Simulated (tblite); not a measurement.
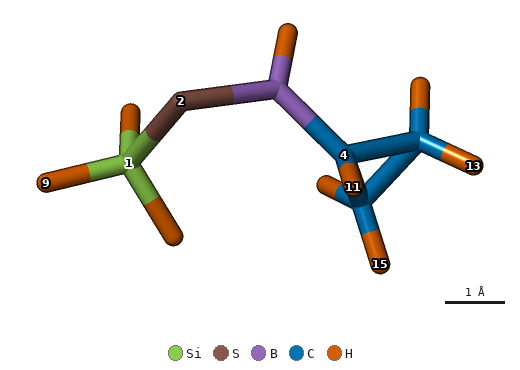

Fig. 1: The structure as given in the input (stick view, seen at a tilt; atoms are numbered from 1 in the order of the input). Bond lengths as drawn: B–C 1.61 Å, B–H 1.18 Å, B–S 1.86 Å, C–C 1.51 to 1.52 Å, C–H 1.11 to 1.12 Å, H–Si 1.46 to 1.48 Å and S–Si 2.14 Å.

C₃H₉BSSi (charge +1): geometry relaxation (part 1 of 2)

System: C₃H₉BSSi, charge +1, multiplicity 2.
Method: GFN2-xTB geometry optimisation, gas phase (tblite 0.8.0).

It belongs to a series of runs on one base structure; here: electron removed.

## Output
```
step      E/eV     max force
  0    -455.60308    2.162
  1    -455.82709    1.359
  2    -456.04785    0.710
  3    -456.07819    0.523
  4    -456.12769    0.360
  5    -456.14022    0.341
  6    -456.15546    0.253
  7    -456.16092    0.185
  8    -456.16654    0.141
  9    -456.16940    0.128
 10    -456.17207    0.115
 11    -456.17473    0.129
 12    -456.17740    0.119
 13    -456.17940    0.115
 14    -456.18133    0.112
 15    -456.18371    0.139
 16    -456.18643    0.163
 17    -456.18892    0.143
 18    -456.19095    0.105
 19    -456.19287    0.131
 20    -456.19504    0.146
 21    -456.19690    0.101
 22    -456.19794    0.084
 23    -456.19865    0.093
 24    -456.19963    0.110
 25    -456.20108    0.126
 26    -456.20303    0.125
 27    -456.20511    0.113
 28    -456.20705    0.118
 29    -456.20892    0.137
 30    -456.21099    0.122
 31    -456.21332    0.128
 32    -456.21567    0.145
 33    -456.21792    0.129
 34    -456.21998    0.156
 35    -456.22187    0.145
 36    -456.22379    0.135
 37    -456.22591    0.159
 38    -456.22834    0.146
 39    -456.23099    0.149
 40    -456.23369    0.144
 41    -456.23653    0.152
 42    -456.23940    0.155
 43    -456.24202    0.135
 44    -456.24456    0.118
 45    -456.24719    0.133
 46    -456.24964    0.174
 47    -456.25221    0.145
 48    -456.25516    0.117
 49    -456.25835    0.160
 50    -456.26231    0.176
 51    -456.26633    0.202
 52    -456.26887    0.147
 53    -456.27033    0.098
 54    -456.27109    0.143
 55    -456.27237    0.106
 56    -456.27420    0.086
 57    -456.27647    0.117
 58    -456.27933    0.157
 59    -456.28160    0.117
 60    -456.28329    0.092
 61    -456.28466    0.095
 62    -456.28632    0.095
 63    -456.28795    0.097
 64    -456.28986    0.097
 65    -456.29140    0.083
 66    -456.29276    0.096
 67    -456.29488    0.132
 68    -456.29672    0.087
 69    -456.29771    0.053
 70    -456.29807    0.066
 71    -456.29840    0.050
 72    -456.29875    0.041
 73    -456.29943    0.065
 74    -456.30002    0.069
 75    -456.30039    0.042
 76    -456.30054    0.028
 77    -456.30065    0.025
 78    -456.30073    0.023
 79    -456.30084    0.032
 80    -456.30095    0.031
 81    -456.30106    0.022
 82    -456.30116    0.020
 83    -456.30123    0.016
 84    -456.30127    0.014
 85    -456.30129    0.010
 86    -456.30131    0.010
 87    -456.30133    0.010
 88    -456.30134    0.009
```

## Trajectory as extended XYZ (Å, eV, eV/Å), 15 of the 89 frames kept, from step=0 to step=88
```
15
Properties=species:S:1:pos:R:3:forces:R:3 step=0 energy=-455.60308
Si    2.6281    0.4317    0.4064    1.1710   1.5870  -0.8860
S     1.6031   -1.0125    1.6151   -1.5540  -0.6540  -0.4220
B     0.2008   -1.1805    0.3998   -0.1300   0.5440   0.8810
C    -1.0828   -0.2158    0.5179    0.4060  -0.8630   0.6070
C    -2.1472   -0.4147   -0.5372   -0.1720   0.2710  -0.3960
C    -1.2373    0.7988   -0.5915   -0.1380   0.2510  -0.3500
H     1.7705    1.6279    0.2464   -0.0530  -0.3800   0.1440
H     2.9124   -0.1375   -0.9107   -0.1790  -0.1790   0.0800
H     3.8866    0.8172    1.0564   -0.3480  -0.3340   0.1720
H     0.2611   -1.9743   -0.4696    0.1020   0.2810   0.3070
H    -1.4730    0.0887    1.5168    0.6220  -0.2130  -0.7520
H    -1.9378   -1.1607   -1.3408   -0.7500   0.6670   0.9450
H    -3.1859   -0.1761   -0.2070    0.9190  -0.7720  -0.5640
H    -0.4734    0.7618   -1.4076   -0.8960   0.5590   0.8530
H    -1.7297    1.7541   -0.2804    1.0010  -0.7660  -0.6180
15
Properties=species:S:1:pos:R:3:forces:R:3 step=6 energy=-456.15546
Si    2.7077    0.5416    0.3281    0.0360   0.0600  -0.0270
S     1.5274   -1.0151    1.5630    0.1550   0.1980  -0.0300
B     0.1697   -1.1609    0.4532    0.1220  -0.0180  -0.0440
C    -1.0852   -0.2630    0.5090    0.0060   0.0100  -0.0020
C    -2.1496   -0.4023   -0.5442   -0.0680   0.0980  -0.0940
C    -1.2397    0.7794   -0.5966   -0.1320  -0.0230  -0.1150
H     1.7229    1.6289    0.2632    0.1020  -0.1020   0.0110
H     2.8948   -0.1807   -0.9339   -0.0200   0.0760   0.1130
H     3.8996    0.7729    1.1364   -0.1830  -0.1390   0.0280
H     0.2744   -1.9260   -0.4214    0.0070  -0.0700  -0.0440
H    -1.4004    0.0711    1.4902   -0.0260   0.0330   0.0470
H    -2.0208   -1.1595   -1.3042   -0.0650   0.0320   0.0640
H    -3.1743   -0.2577   -0.2367    0.0140  -0.0240   0.0030
H    -0.5030    0.8325   -1.3863   -0.0510  -0.0620   0.0270
H    -1.6278    1.7468   -0.3058    0.1030  -0.0700   0.0630
15
Properties=species:S:1:pos:R:3:forces:R:3 step=13 energy=-456.17940
Si    2.7183    0.5564    0.3212    0.0490   0.0550   0.0220
S     1.5483   -0.9568    1.5407   -0.0630  -0.0670   0.0690
B     0.1897   -1.1477    0.4358   -0.0050  -0.0310   0.0210
C    -1.0831   -0.2731    0.4968   -0.0380   0.0200   0.0330
C    -2.1659   -0.4002   -0.5394   -0.0400   0.0090  -0.0540
C    -1.2490    0.7711   -0.6054   -0.0040   0.0050  -0.0430
H     1.7355    1.6336    0.2609    0.0380   0.0760  -0.0320
H     2.8967   -0.1657   -0.9318    0.0420   0.0350  -0.0550
H     3.8715    0.7221    1.1846    0.0090  -0.0180   0.0330
H     0.2845   -1.9388   -0.4161    0.0350  -0.0570  -0.0490
H    -1.3933    0.0730    1.4751    0.0110  -0.0030   0.0920
H    -2.0529   -1.1587   -1.2968   -0.0180  -0.0190  -0.0420
H    -3.1887   -0.2607   -0.2271    0.0030   0.0300   0.0800
H    -0.5203    0.8108   -1.4004   -0.0280  -0.0170  -0.0570
H    -1.5959    1.7427   -0.2842    0.0080  -0.0180  -0.0180
15
Properties=species:S:1:pos:R:3:forces:R:3 step=19 energy=-456.19287
Si    2.7363    0.5772    0.3252   -0.0210  -0.0540   0.1180
S     1.5250   -0.9394    1.5464    0.0050   0.0370  -0.0880
B     0.1900   -1.1583    0.4174   -0.0190  -0.0230   0.0700
C    -1.0861   -0.2833    0.4894    0.0140  -0.0120  -0.0360
C    -2.1869   -0.3988   -0.5332   -0.0110  -0.0450   0.0690
C    -1.2560    0.7568   -0.6181    0.0420   0.0230   0.0250
H     1.7819    1.6799    0.2396    0.0380   0.0290   0.0170
H     2.9254   -0.1166   -0.9436    0.0330   0.0040  -0.0020
H     3.8578    0.6741    1.2421    0.0160   0.0300  -0.0220
H     0.3093   -1.9631   -0.4206   -0.0210   0.0140  -0.0380
H    -1.3807    0.0667    1.4763    0.0470  -0.0260  -0.0800
H    -2.0956   -1.1529   -1.2989   -0.0640  -0.0250   0.0190
H    -3.1936   -0.2415   -0.1832   -0.0640  -0.0180   0.0090
H    -0.5561    0.7751   -1.4390    0.0280   0.0160  -0.0030
H    -1.5750    1.7321   -0.2857   -0.0210   0.0510  -0.0580
15
Properties=species:S:1:pos:R:3:forces:R:3 step=25 energy=-456.20108
Si    2.7462    0.5805    0.3505    0.0580   0.0460  -0.1020
S     1.5156   -0.9265    1.5321    0.0230  -0.0300   0.0190
B     0.1875   -1.1754    0.4072   -0.0590   0.0070  -0.1110
C    -1.0858   -0.2926    0.4757    0.0130   0.0200   0.0030
C    -2.2083   -0.4003   -0.5214    0.0130  -0.0070   0.0160
C    -1.2603    0.7485   -0.6268   -0.0760  -0.0380  -0.0510
H     1.8286    1.7157    0.2420    0.0300  -0.0470   0.0570
H     2.9564   -0.0837   -0.9377   -0.0030   0.0180   0.1110
H     3.8638    0.6604    1.2730    0.0080   0.0170   0.0010
H     0.3098   -1.9747   -0.4379   -0.0270   0.0210   0.0160
H    -1.3580    0.0623    1.4643   -0.0070   0.0170   0.0160
H    -2.1500   -1.1594   -1.2872   -0.0120   0.0190   0.0280
H    -3.2101   -0.2379   -0.1498    0.0520   0.0170  -0.0050
H    -0.5710    0.7562   -1.4581   -0.0100  -0.0260  -0.0020
H    -1.5688    1.7349   -0.3119   -0.0030  -0.0340   0.0040
15
Properties=species:S:1:pos:R:3:forces:R:3 step=31 energy=-456.21332
Si    2.8059    0.6139    0.3865   -0.0260  -0.0480   0.0710
S     1.5056   -0.9215    1.4782    0.0540   0.0000  -0.0660
B     0.1804   -1.1749    0.3416    0.0460  -0.0150   0.0860
C    -1.0870   -0.2943    0.4524   -0.0310  -0.0290   0.0170
C    -2.2504   -0.4124   -0.4929   -0.0250   0.0800  -0.0660
C    -1.2953    0.7205   -0.6689    0.0520  -0.0040   0.0380
H     1.9190    1.7675    0.3013   -0.0510   0.0230   0.0270
H     3.0246   -0.0435   -0.8923    0.0350  -0.0330  -0.0770
H     3.8973    0.6553    1.3380    0.0470   0.0000   0.0480
H     0.2825   -1.9951   -0.4825   -0.0080   0.0340  -0.0360
H    -1.3185    0.0760    1.4451   -0.0140   0.0390   0.0130
H    -2.2580   -1.1810   -1.2496    0.0630  -0.0370   0.0320
H    -3.2269   -0.2139   -0.0783   -0.0140   0.0080   0.0190
H    -0.6115    0.6934   -1.5043   -0.1080   0.0010  -0.0680
H    -1.5721    1.7180   -0.3604   -0.0210  -0.0200  -0.0380
15
Properties=species:S:1:pos:R:3:forces:R:3 step=38 energy=-456.22834
Si    2.8885    0.6426    0.4454   -0.0060  -0.0370   0.0940
S     1.5377   -0.9433    1.3870   -0.0440  -0.0670  -0.0430
B     0.1714   -1.1752    0.2869    0.0430   0.0780   0.0530
C    -1.0952   -0.2991    0.4314    0.0380   0.1380  -0.0300
C    -2.3066   -0.4139   -0.4549    0.0140  -0.0940   0.0740
C    -1.3370    0.6806   -0.7214   -0.0580   0.0290  -0.0600
H     2.0176    1.8123    0.4055   -0.0410  -0.0160  -0.0120
H     3.1371    0.0132   -0.8427    0.0470   0.0230  -0.0790
H     3.9515    0.6467    1.4362   -0.0330  -0.0350  -0.0120
H     0.2388   -1.9822   -0.5556    0.0280   0.0270   0.0130
H    -1.2805    0.1197    1.4151    0.0240   0.0160   0.0020
H    -2.3564   -1.2197   -1.1680   -0.0170  -0.0490  -0.0290
H    -3.2521   -0.1760    0.0058   -0.0510  -0.0220  -0.0020
H    -0.7326    0.6088   -1.6123    0.0300  -0.0140   0.0140
H    -1.5865    1.6933   -0.4445    0.0250   0.0240   0.0170
15
Properties=species:S:1:pos:R:3:forces:R:3 step=44 energy=-456.24456
Si    2.9240    0.6262    0.4889    0.0280   0.0350  -0.0510
S     1.5815   -1.0183    1.3300    0.0020   0.0240   0.0240
B     0.1787   -1.1301    0.2668   -0.0570   0.0070  -0.0450
C    -1.0837   -0.2523    0.4166   -0.0610  -0.0710   0.0110
C    -2.3318   -0.4280   -0.4208    0.0230   0.0110   0.0090
C    -1.3929    0.6662   -0.7709    0.0510   0.0040  -0.0070
H     2.0356    1.7881    0.4792   -0.0060  -0.0820  -0.0150
H     3.2316    0.0711   -0.8289   -0.0210   0.0500   0.0690
H     3.9771    0.6248    1.4904   -0.0550  -0.0650   0.0040
H     0.2159   -1.9259   -0.5899    0.0170   0.0120  -0.0140
H    -1.2527    0.1873    1.3952    0.0430   0.0510  -0.0430
H    -2.3874   -1.2692   -1.0970    0.0110   0.0430   0.0470
H    -3.2780   -0.1825    0.0396    0.0770  -0.0400   0.0680
H    -0.8190    0.5592   -1.6775    0.0570   0.0100  -0.0100
H    -1.6032    1.6913   -0.5076   -0.1090   0.0110  -0.0450
15
Properties=species:S:1:pos:R:3:forces:R:3 step=50 energy=-456.26231
Si    3.0048    0.6309    0.5599   -0.1080   0.0020  -0.0720
S     1.6091   -1.0487    1.2270   -0.0200   0.0380   0.0300
B     0.1801   -1.0891    0.1934    0.0210  -0.0910  -0.0390
C    -1.0758   -0.2176    0.3779    0.1680   0.0520  -0.0080
C    -2.3746   -0.4394   -0.3565    0.0080   0.0460  -0.0710
C    -1.4627    0.6255   -0.8472   -0.0760  -0.0430   0.0520
H     2.1048    1.7782    0.5689   -0.0310   0.0240   0.0190
H     3.3810    0.2045   -0.7822    0.0020  -0.0400   0.0050
H     3.9767    0.5194    1.6255    0.0660  -0.0230   0.0750
H     0.2013   -1.8801   -0.6680   -0.0230   0.0050  -0.0460
H    -1.1759    0.2961    1.3273    0.0030   0.0140   0.0430
H    -2.4876   -1.3152   -0.9751    0.0440  -0.0590   0.0160
H    -3.2770   -0.1776    0.1759    0.0380   0.0520  -0.0030
H    -0.9373    0.4576   -1.7762   -0.0540   0.0220   0.0490
H    -1.6714    1.6636   -0.6368   -0.0390   0.0010  -0.0530
```

Run time: the GFN2-xTB geometry optimisation behind this (15 atoms in its input) took 0.5 s of wall time on one thread of Arm Neoverse V2, with a peak memory of 0.18 GiB. The host was shared with other jobs.
